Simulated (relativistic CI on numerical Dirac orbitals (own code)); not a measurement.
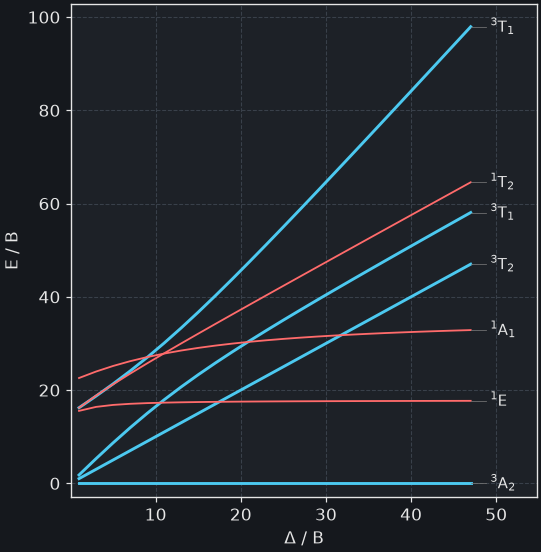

Term energies above the ground term against the cubic field splitting, with B = 530 cm⁻¹, C = 2,600 cm⁻¹. Parametric ligand-field model of a d shell (Racah B and C, crystal field, no spin-orbit coupling), computed by exact diagonalisation. Parity subscripts are left off.

### Which d count and geometry does this diagram belong to?

d⁸ in an octahedral field (d² in a tetrahedral field gives the same diagram). The ground term is ³A₂ over the whole range. At Δ/B = 45.0 the lowest spin-allowed transitions from ³A₂ go to ³T₂ at 23,800 cm⁻¹ (419 nm), ³T₁ at 29,700 cm⁻¹ (337 nm) and ³T₁ at 49,800 cm⁻¹ (201 nm).
